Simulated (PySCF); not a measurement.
# CH8N2OSi2 (SMILES NC(=O)[SiH2]N[SiH3]): what the fields show

```tsv
atom	x (Å)	y (Å)	z (Å)
N	2.9955	0.0795	0.1020
C	1.7214	0.1102	-0.3460
O	1.4727	0.2418	-1.5315
Si	0.3253	-0.0598	0.9548
N	-1.0973	0.0119	0.0003
Si	-2.7658	-0.0795	0.4631
H	3.7599	0.1697	-0.5511
H	3.2054	-0.0222	1.0774
H	0.4352	1.0368	1.9266
H	0.4627	-1.3378	1.6641
H	-0.9057	0.1691	-0.9792
H	-2.9536	-1.2879	1.2688
H	-3.1252	1.0916	1.2695
H	-3.5312	-0.1238	-0.7808
```

Geometry: GFN2-xTB.

Theory: PySCF 2.14.0, PBE0/pcSseg-1, SCF density, gas phase, non-relativistic.

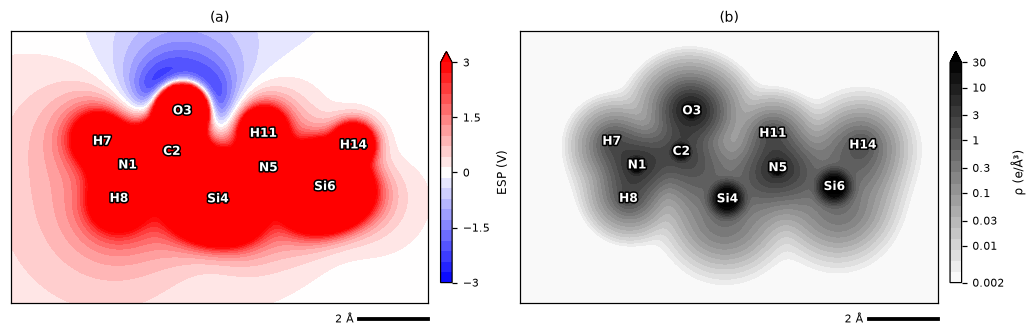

Figure 1. (a) electrostatic potential; (b) electron density on the plane of atoms N1, C2 and Si4.

**What do the fields say about this system?**

The plane passes through N, C, O, Si and H nuclei. C–O (1.22 Å): the density is about 3.2 e/Å³ at the midpoint. C–N (1.35 Å): ρ at the midpoint is about 2.3 e/Å³. Si–N (1.71 Å): the density is about 1.1 e/Å³ at the midpoint. C–Si (1.92 Å): ρ is about 0.93 e/Å³ halfway. N–H (1.00 Å): the density is about 2.9 e/Å³ at the midpoint. In this plane, outside the dense part of the molecule, the potential is most negative (−2.2 V) near O3.

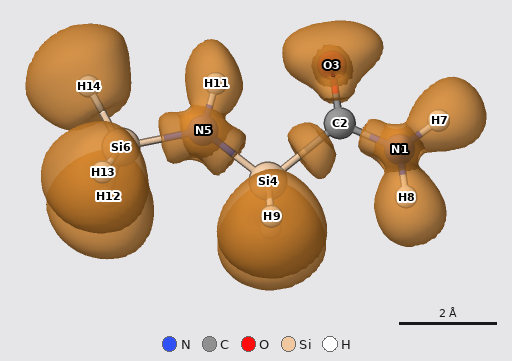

Figure 2. Isosurface of the electron localisation function at 0.75 (orange), seen across its widest extent. Only the valence region is drawn (cores and ρ < 0.01 e/Å³ removed).

**Identify the bonds, lone pairs and shells in this picture.**

At this value the surface marks out one region between bonded C–Si atoms (shared pairs), five regions around hydrogen nuclei, one region on O in which the atom's valence shell and bonds are merged and two joined regions spread over several atoms (H, N), in which their bonds and any lone pairs are merged. Along the contacts the grid gives the following. C–O (1.22 Å): the ELF peaks at about 0.85 between the atoms; a multiple bond. C–N (1.35 Å): the ELF peaks at about 0.90 between the atoms (localised, covalent bonding).

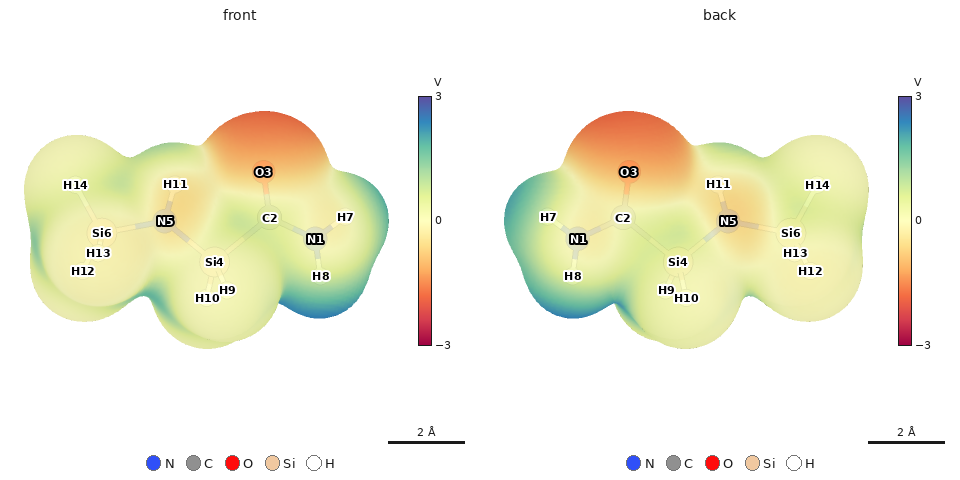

Figure 3. The molecular electrostatic potential painted on the density surface at 0.002 e/bohr³, seen from the front and from behind; red is negative and blue positive.

**Which sites attract a positive test charge, and which a negative one?**

A positive charge is drawn to the negative regions and a negative charge to the positive ones. The most negative region (about −1.8 V) lies over O3, the most positive (about +2.4 V) over H8. O3 is a likely acceptor of a hydrogen bond.

Time and hardware: the PBE0/pcSseg-1 NMR shielding run behind this (14 atoms in its input) needed 21 s (wall time) on one thread of Intel Xeon Platinum 8488C, with a peak memory of 0.72 GiB. The host was shared, so the time is rough.
